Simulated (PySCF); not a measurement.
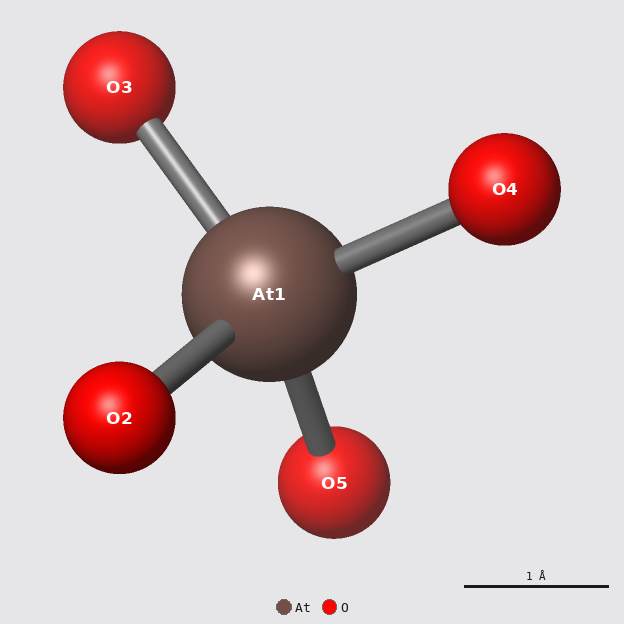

The atoms are numbered. Charge −1, singlet. The geometry was computed by an optimisation with PBE0/def2-SVPD with core potentials.

Give the bond lengths.

```csv
bond,length (Å)
At1–O2,1.948
At1–O3,1.948
At1–O4,1.948
At1–O5,1.948
```

Time and hardware: the run behind this (5 atoms in its input) took 34 s on 2 threads of Intel Xeon 6975P-C (Granite Rapids). The host was shared, so the time is rough.
